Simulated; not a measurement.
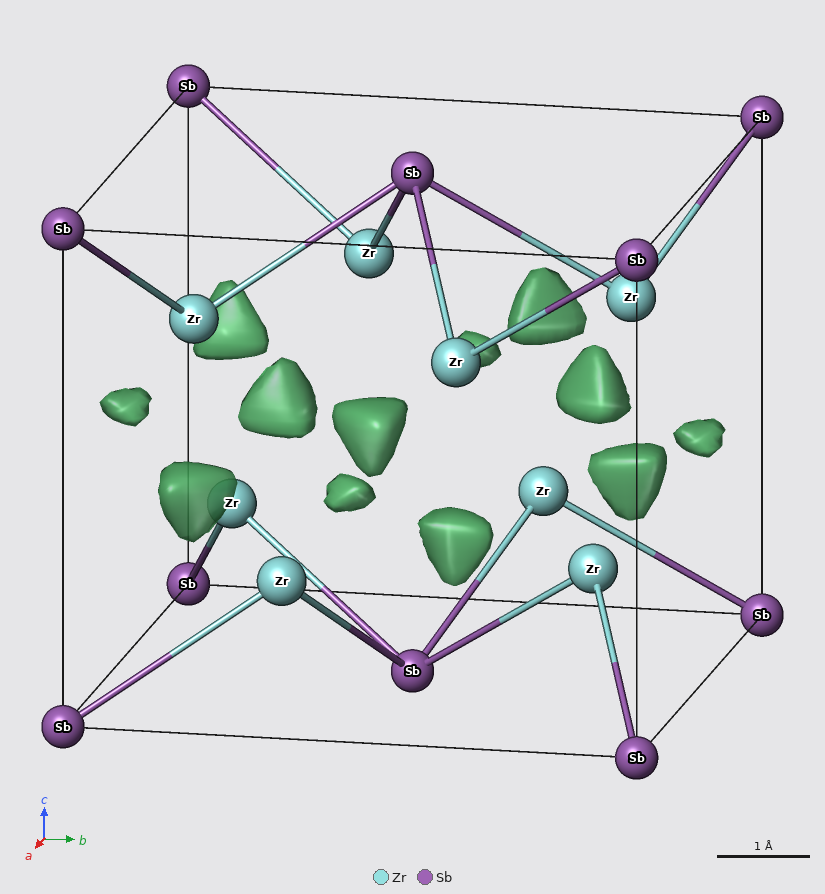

Figure. Zr4Sb. Isosurface of the ELF at 0.65 (green), seen slightly off an axis. Core shells and regions of very low density are left out. Sticks mark near contacts.

Space group P4/nbm; a cell that goes back to a database of computed crystals (as listed there, or changed since), not necessarily the ambient phase; a generated structure, not necessarily the stable one; changed on purpose from its base cell (volume × 0.94, shape and atoms relaxed); computed pressure about 7 GPa in this cell.

All numbers below come from an electronic-structure code, DFT PBE, scalar-relativistic, plane waves, PAW.

Core electrons are frozen (PAW), and the valence fields are smoothed inside the atomic spheres.

The calculation's input:

```
crystal:
  lattice:
    - [6.4109022437, 0.0, 0.0]
    - [0.0, 6.4109022437, 0.0]
    - [0.0, 0.0, 5.5907303412]
  atoms:
    - { symbol: Zr, position: [0.6521284313, 0.8478715687, 0.2703021041] }
    - { symbol: Zr, position: [0.8478715687, 0.3478715687, 0.2703021041] }
    - { symbol: Zr, position: [0.1521284313, 0.3478715687, 0.7296978959] }
    - { symbol: Zr, position: [0.8478715687, 0.6521284313, 0.7296978959] }
    - { symbol: Zr, position: [0.6521284313, 0.1521284313, 0.7296978959] }
    - { symbol: Zr, position: [0.3478715687, 0.8478715687, 0.7296978959] }
    - { symbol: Zr, position: [0.3478715687, 0.1521284313, 0.2703021041] }
    - { symbol: Zr, position: [0.1521284313, 0.6521284313, 0.2703021041] }
    - { symbol: Sb, position: [0.5, 0.5, 0.0] }
    - { symbol: Sb, position: [0.0, 0.0, 0.0] }
basis:
  ecutwfc: 420
kpoints:
  mp_grid: { grid: [6, 6, 6] }
hamiltonian:
  xc: pbe
scf:
  occupations: { method: gaussian, width: 0.1 }
output:
  forces: true
  stress: true
  eigenvalues: true
  write_density: true
  write_potential: true
  elf: true
  volumetric_format: npy
relax:
  adjacent_minimum: "off"
  f_tol: 0.01
  max_steps: 30
  cell: { stress_tol: 0.1, fix: [volume] }
```

Command:

```sh
dft run input.yaml --threads 1 --pin off --max-ram 2560MiB --backend cpu --events-out ev --progress --plain --runs-dir out
```

Below, planes, directions and counts refer to the conventional cell (a = 6.40 Å, b = 6.40 Å, c = 5.60 Å, α = 90.00°, β = 90.00°, γ = 90.00°).

The fields are those of the relaxed geometry.

> Identify the bonds, lone pairs and shells in this picture.

The ELF exceeds this value in ten pockets between the atoms, centred on no nucleus (multi-centre or interstitial), counted in one cell of 10 atoms. Any copies at cell faces, edges or corners count once. Along the contacts the grid gives the following. Zr–Zr (2.75 Å): the ELF is about 0.10 at the midpoint: no localised pair shows between them. Zr–Sb (2.87 Å): the ELF peaks at about 0.50 in the valence shell of Sb, 1.3 Å from its nucleus, and is about 0.35 at the midpoint.

Timing: the PBE fixed-volume relaxation behind this (10 atoms in its input) took 71 s (wall time) on one thread of AMD EPYC 9R45 (Zen 5), with a peak memory of 0.85 GiB. The host was shared, and the program was a development build.
